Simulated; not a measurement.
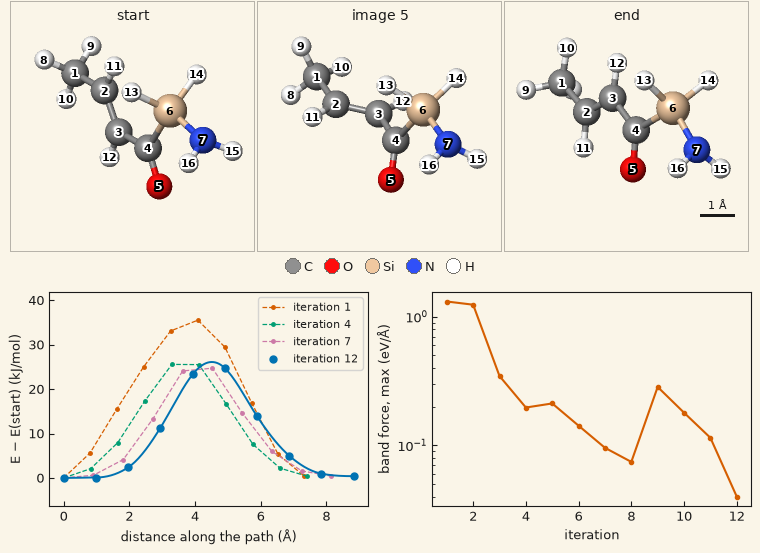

A nudged-elastic-band calculation for C$_{4}$H$_{9}$NOSi. Images are numbered from 0 (start) to 9 (end). The plot follows the band through its iterations. A ball-and-stick model, seen from a free direction.

All numbers below come from an electronic-structure code, RHF/def2-SVP.

The input:
```yaml
crystal:
  periodic: [false, false, false]
  atoms:
    - { symbol: C, position_ang: [1.981574, -1.515218, 1.735007] }
    - { symbol: C, position_ang: [0.971342, -0.816404, 0.878649] }
    - { symbol: C, position_ang: [1.040346, 0.448719, 0.480993] }
    - { symbol: C, position_ang: [0.015614, 1.109732, -0.369051] }
    - { symbol: O, position_ang: [0.156055, 2.259979, -0.677266] }
    - { symbol: Si, position_ang: [-1.583624, 0.223784, -1.044869] }
    - { symbol: "N", position_ang: [-2.548283, 1.283446, -1.988985] }
    - { symbol: H, position_ang: [1.516446, -1.882313, 2.652905] }
    - { symbol: H, position_ang: [2.389583, -2.384064, 1.213266] }
    - { symbol: H, position_ang: [2.804798, -0.854637, 2.004091] }
    - { symbol: H, position_ang: [0.122107, -1.422617, 0.574329] }
    - { symbol: H, position_ang: [1.874118, 1.08282, 0.766999] }
    - { symbol: H, position_ang: [-2.372082, -0.254801, 0.114539] }
    - { symbol: H, position_ang: [-1.157569, -0.924297, -1.878758] }
    - { symbol: H, position_ang: [-2.206979, 1.584245, -2.882249] }
    - { symbol: H, position_ang: [-3.026245, 2.038925, -1.535401] }
basis:
  gaussian: { orbitals: def2-SVP }
hamiltonian:
  xc: hf
neb:
  order_check: false
  images: 8
  f_tol: 0.05
  max_iterations: 60
  initial_path: idpp
  climbing: false
  final_atoms:
    - { symbol: C, position_ang: [2.32046963, -1.30945108, 1.88004209] }
    - { symbol: C, position_ang: [1.57496214, -0.28957164, 1.07961078] }
    - { symbol: C, position_ang: [0.43661747, -0.49207661, 0.42572459] }
    - { symbol: C, position_ang: [-0.23102267, 0.59821759, -0.34652906] }
    - { symbol: O, position_ang: [0.23843335, 1.69919369, -0.4154852] }
    - { symbol: Si, position_ang: [-1.90261225, 0.25458371, -1.27330849] }
    - { symbol: "N", position_ang: [-2.5260985, 1.6304832, -2.08736162] }
    - { symbol: H, position_ang: [3.33063886, -1.43822176, 1.4839169] }
    - { symbol: H, position_ang: [2.42535282, -0.97591542, 2.9152211] }
    - { symbol: H, position_ang: [1.81981648, -2.27721455, 1.87564096] }
    - { symbol: H, position_ang: [2.0035903, 0.70633633, 1.0281663] }
    - { symbol: H, position_ang: [-0.04331423, -1.46628231, 0.43773521] }
    - { symbol: H, position_ang: [-2.87962893, -0.20534558, -0.25745115] }
    - { symbol: H, position_ang: [-1.64390967, -0.8284937, -2.25214616] }
    - { symbol: H, position_ang: [-2.05088802, 1.97840925, -2.89840518] }
    - { symbol: H, position_ang: [-2.89520576, 2.39264788, -1.55117206] }
```

Run as
```bash
dft run input.yaml --threads 2 --pin off --max-ram 3072MiB --backend cpu --events-out ev --progress --plain --runs-dir out
```

Judge this run.

The run is converged, with reservations. The band converged in 12 iterations. The largest component of the band force went from 1.3 to 0.04 eV/Å. No image climbed, so unless symmetry puts the highest image on the saddle point, the true maximum along this path can be higher. The first iteration put the highest image at 35.5 kJ/mol. The energy climbs by 24.7 kJ/mol to image 5 and then falls by 24.3 kJ/mol, so the end point sits at +0.4 kJ/mol.

Limits of the set-up: Hartree-Fock leaves out electron correlation.

Time and hardware: the run behind this (16 atoms in its input) took 3.3 min (wall time) on 2 threads of Intel Xeon Platinum 8488C (Sapphire Rapids), with a peak memory of 0.45 GiB. The host was shared with other jobs. The program was a development build.
